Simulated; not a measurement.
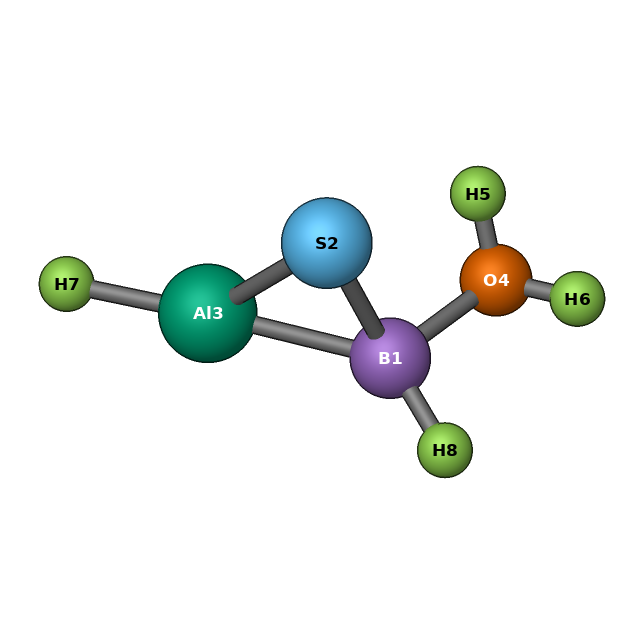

The questions are on Mulliken charges. The geometry was computed by an optimisation with PBE0-D4/def2-TZVP. No frequency run is at hand to confirm it as a minimum. Properties computed with RKS PBE0-D4/def2-TZVP.

Give the Mulliken charges atom by atom.

```csv
atom,value (e)
B1,−0.10
S2,−0.36
Al3,0.15
O4,−0.35
H5,0.35
H6,0.37
H7,−0.08
H8,0.02
```

Mulliken values depend strongly on the basis set and can even reverse the polarity of a bond.

The PBE0-D4/def2-TZVP run behind this (8 atoms in its input) took 44 s of wall time on 2 threads of Arm Neoverse V1. The host was shared, and the program was a development build.
